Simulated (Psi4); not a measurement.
# doublet [SnBr4]+ at 4 levels

Wanted: a comparison of 4 runs (U-wB97X-V/def2-SVP, UDSD-PBEP86/def2-SVP, UHSE06/def2-SVP, UTPSSh/def2-SVP) of doublet [SnBr4]+. 

The calculation is run with Psi4 1.11.

## 1. The structure to begin with

[SnBr4]+: 5 atoms, total charge +1, spin state doublet. SMILES of the parent species: `[Br][Sn]([Br])([Br])[Br]`. The coordinates come from a PBE0-D4/def2-TZVP relaxation. That shape belongs to the parent species and isn't relaxed for this state.

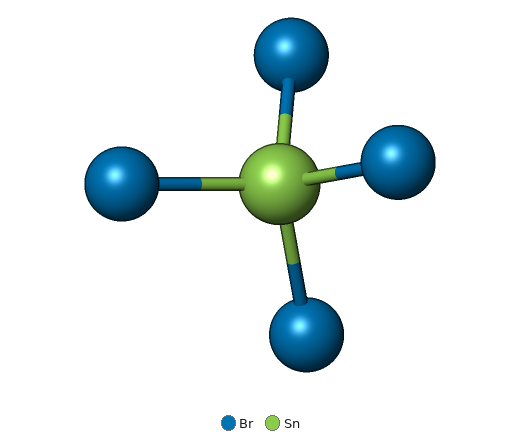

The structure, seen from a chosen angle (bromine blue, tin green).

## 2. A single-point energy at U-wB97X-V/def2-SVP (density fitting, core potential) (run 1)

calc.dat

```
memory 1600 mb

molecule {
  1 2
  Br
  Sn 1 2.445506
  Br 2 2.44552 1 109.47168
  Br 2 2.445513 1 109.47364 3 119.99912
  Br 2 2.445516 1 109.47335 3 -119.99848
  symmetry c1
  no_reorient
  no_com
}

set basis def2-SVP
set reference uks
set puream true
set e_convergence 1e-09
set d_convergence 1e-08
set scf_type df
set dft_radial_points 99
set dft_spherical_points 590
set maxiter 100

energy_value, wavefunction = energy('wb97x-v', return_wfn=True)
```

Launch:

```
$ psi4 calc.dat calc.out -n 1
```

calc.out:

```text
[...]
    !!!  WARNING: ECP capability is in beta. Please check occupations closely.  !!!
[...]
  Running in c1 symmetry.
[...]
  Nuclear repulsion = 1640.415765388414229
[...]
  Multiplicity = 2
[...]
  Nalpha       = 81
  Nbeta        = 80
[...]
    Number of basis functions: 154
[...]
   @DF-UKS iter   1: -10507.49878191931384   -5.67421e+00   1.62105e-02 DIIS/ADIIS
[...]
   @DF-UKS iter  42: -10508.48363997114757    3.09228e-11   8.18835e-09 DIIS
[...]
   @S^2 Observed:                7.586677888E-01
[...]
    Orbital Energies [Eh]
    ---------------------
    Alpha Occupied:
       1A   -482.821378     2A   -482.821361     3A   -482.821353
       4A   -482.765477     5A    -62.729318     6A    -62.729304
       7A    -62.729296     8A    -62.673805     9A    -56.550524
      10A    -56.550513    11A    -56.550508    12A    -56.550504
      13A    -56.550494    14A    -56.550486    15A    -56.547534
      16A    -56.547514    17A    -56.547505    18A    -56.496102
      19A    -56.492573    20A    -56.492572    21A     -9.026484
      22A     -9.026471    23A     -9.026464    24A     -8.970616
      25A     -6.856104    26A     -6.856095    27A     -6.856089
      28A     -6.854011    29A     -6.853997    30A     -6.853990
      31A     -6.845247    32A     -6.845235    33A     -6.845228
      34A     -6.804210    35A     -6.791566    36A     -6.791566
[...]
  @DF-UKS Final Energy: -10508.48363997114757
   => Energetics <=
    Nuclear Repulsion Energy =           1640.4157653884142292
    One-Electron Energy =              -17947.9254026774797239
    Two-Electron Energy =                6096.7179543447437027
    DFT Exchange-Correlation Energy =    -298.3506318704839941
    Empirical Dispersion Energy =           0.0000000000000000
    VV10 Nonlocal Energy =                  0.6586748436580809
    Total Energy =                     -10508.4836399711475678
[...]
 Multipole Moments:
 ------------------------------------------------------------------------------------
     Multipole            Electronic (a.u.)      Nuclear  (a.u.)        Total (a.u.)
 ------------------------------------------------------------------------------------
 L = 1.  Multiply by 2.5417464519 to convert [e a0] to [Debye]
 Dipole X            :         -0.0000152           -0.0002017           -0.0002169
 Dipole Y            :          0.0012941           -0.0012238            0.0000703
 Dipole Z            :          0.7795191            0.0022615            0.7817806
 Magnitude           :                                                    0.7817806
[...]
```

It took 5.2 min on 1 thread of Intel Xeon Platinum 8259CL at 2.50GHz (Skylake/Cascade Lake), shared host; peak memory 1.3 GiB.

## 3. A single-point energy at UDSD-PBEP86/def2-SVP (density fitting, core potential, density fitting for correlation) (run 2)

calc.py

```python
import psi4

psi4.set_memory(1600000000)
psi4.set_num_threads(1)
psi4.core.set_output_file('br4sn.out', False)

molecule = psi4.geometry("""
1 2
Br    -1.112740     0.012410     2.177700
Sn    -0.000040     0.000010     0.000030
Br     2.068690    -1.295650     0.148990
Br    -1.477800    -1.012430    -1.664820
Br     0.521880     2.295660    -0.661890
symmetry c1
""")

options = {'reference': 'uks', 'puream': True, 'e_convergence': 1e-09, 'd_convergence': 1e-08, 'scf_type': 'df', 'dft_radial_points': 99, 'dft_spherical_points': 590, 'num_frozen_docc': 40, 'maxiter': 100}
psi4.set_options(options)

result, w = psi4.energy('dsd-pbep86/def2-SVP', molecule=molecule, return_wfn=True)
print(f'total energy {result:.8f} hartree = {result * 27.211386:.5f} eV')
for k, v in sorted(psi4.core.scalar_variables().items()):
    print(f'{k:45s} {v:18.10f}')
```

Launch:

```
$ python calc.py
```

br4sn.out:

```text
[...]
    !!!  WARNING: ECP capability is in beta. Please check occupations closely.  !!!
[...]
  Running in c1 symmetry.
[...]
  Nuclear repulsion = 1640.415703942342589
[...]
  Multiplicity = 2
[...]
  Nalpha       = 81
  Nbeta        = 80
[...]
    Number of basis functions: 154
[...]
   @DF-UKS iter   1: -10504.16152706899629   -6.38956e+00   1.46443e-02 DIIS/ADIIS
[...]
   @DF-UKS iter  49: -10505.00690778072931   -1.09139e-11   8.75192e-09 DIIS
[...]
   @S^2 Observed:                7.883076392E-01
[...]
    Orbital Energies [Eh]
    ---------------------
    Alpha Occupied:
       1A   -487.736658     2A   -487.736640     3A   -487.648097
       4A   -487.648085     5A    -64.478993     6A    -64.478979
       7A    -64.391186     8A    -64.391179     9A    -58.005740
      10A    -58.005725    11A    -58.002038    12A    -58.002025
      13A    -58.000775    14A    -58.000754    15A    -57.915932
      16A    -57.915924    17A    -57.913849    18A    -57.913833
      19A    -57.913772    20A    -57.913768    21A     -9.711947
      22A     -9.711933    23A     -9.622630    24A     -9.622626
      25A     -7.403862    26A     -7.403847    27A     -7.393540
      28A     -7.393526    29A     -7.387613    30A     -7.387600
      31A     -7.311663    32A     -7.311658    33A     -7.302262
      34A     -7.302258    35A     -7.301983    36A     -7.301978
[...]
  @DF-UKS Final Energy: -10505.00690778072931
   => Energetics <=
    Nuclear Repulsion Energy =           1640.4157039423425886
    One-Electron Energy =              -17949.1821932553284569
    Two-Electron Energy =                5912.3590229943465602
    DFT Exchange-Correlation Energy =    -108.5994414620884356
    Empirical Dispersion Energy =           0.0000000000000000
    VV10 Nonlocal Energy =                  0.0000000000000000
    Total Energy =                     -10505.0069077807293070
[...]
 Multipole Moments:
 ------------------------------------------------------------------------------------
     Multipole            Electronic (a.u.)      Nuclear  (a.u.)        Total (a.u.)
 ------------------------------------------------------------------------------------
 L = 1.  Multiply by 2.5417464519 to convert [e a0] to [Debye]
 Dipole X            :          1.2373868            0.0020281            1.2394149
 Dipole Y            :          0.4791759           -0.0005337            0.4786422
 Dipole Z            :         -0.2438633           -0.0014944           -0.2453577
 Magnitude           :                                                    1.3510914
[...]
```

On the terminal:

```text
total energy -10505.52299794 hartree = -285869.84143 eV
CURRENT ENERGY                                 -10505.5229979364
CURRENT REFERENCE ENERGY                       -10505.0069077807
DD SOLVATION ENERGY                                 0.0000000000
DFT FUNCTIONAL TOTAL ENERGY                    -10505.0069077807
DFT TOTAL ENERGY                               -10505.5229979364
DFT VV10 ENERGY                                     0.0000000000
DFT XC ENERGY                                    -108.5994414621
DOUBLE-HYBRID CORRECTION ENERGY                    -0.5160901557
DSD-PBEP86 DOUBLE-HYBRID CORRECTION ENERGY         -0.5160901557
DSD-PBEP86 TOTAL ENERGY                        -10505.5229979364
GRID ELECTRONS ALPHA                               80.9999997012
GRID ELECTRONS BETA                                79.9999996789
GRID ELECTRONS TOTAL                              160.9999993801
NUCLEAR REPULSION ENERGY                         1640.4157039423
ONE-ELECTRON ENERGY                            -17949.1821932553
PCM POLARIZATION ENERGY                             0.0000000000
PE ENERGY                                           0.0000000000
SCF ITERATION ENERGY                           -10505.0069077807
SCF ITERATIONS                                     49.0000000000
SCF TOTAL ENERGY                               -10505.0069077807
TWO-ELECTRON ENERGY                              5912.3590229943
XC GRID RADIAL POINTS                              99.0000000000
XC GRID SPHERICAL POINTS                          590.0000000000
XC GRID TOTAL POINTS                           267501.0000000000
```

It took 85 s on 1 thread of Intel Xeon Platinum 8259CL at 2.50GHz (Skylake/Cascade Lake), shared host; peak memory 1.1 GiB.

Run 3 isn't shown in full; the table further down has it.

## 4. A single-point energy at UTPSSh/def2-SVP (density fitting, core potential) (run 4)

br4sn.xyz

```xyz
5
Br4Sn
Br    -1.112740     0.012410     2.177700
Sn    -0.000040     0.000010     0.000030
Br     2.068690    -1.295650     0.148990
Br    -1.477800    -1.012430    -1.664820
Br     0.521880     2.295660    -0.661890
```

job.py

```python
import psi4

psi4.set_memory(1600000000)
psi4.set_num_threads(1)
psi4.core.set_output_file('run.log', False)

with open('br4sn.xyz') as f:
    atoms = ''.join(f.readlines()[2:])
molecule = psi4.geometry('1 2\n' + atoms + 'symmetry c1')

options = {'reference': 'uks', 'puream': True, 'e_convergence': 1e-09, 'd_convergence': 1e-08, 'scf_type': 'df', 'dft_radial_points': 99, 'dft_spherical_points': 590, 'maxiter': 100}
psi4.set_options(options)

result, w = psi4.energy("tpssh/def2-SVP", molecule=molecule, return_wfn=True)
psi4.oeprop(w, "DIPOLE", "MAYER_INDICES", "LOWDIN_CHARGES", title="TPSSH")
print(f'total energy {result:.8f} hartree = {result * 27.211386:.5f} eV')
```

Launch:

```
$ python job.py
```

run.log:

```text
[...]
    !!!  WARNING: ECP capability is in beta. Please check occupations closely.  !!!
[...]
  Running in c1 symmetry.
[...]
  Nuclear repulsion = 1640.415703942342589
[...]
  Multiplicity = 2
[...]
  Nalpha       = 81
  Nbeta        = 80
[...]
    Number of basis functions: 154
[...]
   @DF-UKS iter   1: -10508.01297680763855   -5.04716e+00   1.73106e-02 DIIS/ADIIS
[...]
   @DF-UKS iter  27: -10509.07849858947338   -4.91127e-11   9.50360e-09 DIIS
[...]
   @S^2 Observed:                7.519016042E-01
[...]
    Orbital Energies [Eh]
    ---------------------
    Alpha Occupied:
       1A   -482.712279     2A   -482.712261     3A   -482.712256
       4A   -482.712253     5A    -62.460491     6A    -62.460478
       7A    -62.460473     8A    -62.460470     9A    -56.262292
      10A    -56.262279    11A    -56.262274    12A    -56.262271
      13A    -56.261152    14A    -56.261149    15A    -56.261136
      16A    -56.261125    17A    -56.259095    18A    -56.259083
      19A    -56.259080    20A    -56.259065    21A     -8.833384
      22A     -8.833375    23A     -8.833371    24A     -8.833368
      25A     -6.655640    26A     -6.655637    27A     -6.655632
      28A     -6.655631    29A     -6.650397    30A     -6.650392
      31A     -6.650390    32A     -6.650385    33A     -6.644371
      34A     -6.644367    35A     -6.644363    36A     -6.644361
[...]
  @DF-UKS Final Energy: -10509.07849858947338
   => Energetics <=
    Nuclear Repulsion Energy =           1640.4157039423425886
    One-Electron Energy =              -17947.3828551725528087
    Two-Electron Energy =                6143.1054278367691950
    DFT Exchange-Correlation Energy =    -345.2167751960340638
    Empirical Dispersion Energy =           0.0000000000000000
    VV10 Nonlocal Energy =                  0.0000000000000000
    Total Energy =                     -10509.0784985894752026
[...]
 Multipole Moments:
 ------------------------------------------------------------------------------------
     Multipole            Electronic (a.u.)      Nuclear  (a.u.)        Total (a.u.)
 ------------------------------------------------------------------------------------
 L = 1.  Multiply by 2.5417464519 to convert [e a0] to [Debye]
 Dipole X            :         -0.0019778            0.0020281            0.0000503
 Dipole Y            :          0.0005019           -0.0005337           -0.0000318
 Dipole Z            :          0.0014637           -0.0014944           -0.0000306
 Magnitude           :                                                    0.0000669
[...]
```

Standard output:

```text
total energy -10509.07849859 hartree = -285966.59153 eV
```

Wall time 2.3 min (1 thread of Intel Xeon Platinum 8259CL at 2.50GHz (Skylake/Cascade Lake), shared host); peak memory 1.3 GiB.

## 5. Overview of the runs

| run | level | frozen core orbitals | fitting correlation | energy (Eh) | HOMO energy (eV) | LUMO energy (eV) | ⟨S²⟩ | wall time |
| --- | --- | --- | --- | --- | --- | --- | --- | --- |
| 1 | U-wB97X-V/def2-SVP (density fitting, core potential) | 0 | – | -10508.483640 | -15.44 | -11.40 | 0.759 | 5.2 min |
| 2 | UDSD-PBEP86/def2-SVP (density fitting, core potential, density fitting for correlation) | 40 | density fitting | -10505.522998 | -14.91 | -11.15 | 0.788 | 85 s |
| 3 | UHSE06/def2-SVP (density fitting, core potential) | 0 | – | -10508.216675 | -13.08 | -12.65 | 0.753 | 3 min |
| 4 | UTPSSh/def2-SVP (density fitting, core potential) | 0 | – | -10509.078499 | -12.95 | -12.46 | 0.752 | 2.3 min |

## 6. Summary of results

```
                                 quantity            value
                      run 4: total energy  -10509.07850 Eh
run 4: HOMO energy (highest over α and β)        -12.95 eV
 run 4: LUMO energy (lowest over α and β)        -12.46 eV
                              run 4: ⟨S²⟩            0.752
```

Totals of different functionals can't be ranked against each other. All runs together took 12 min, the longest 5.2 min.
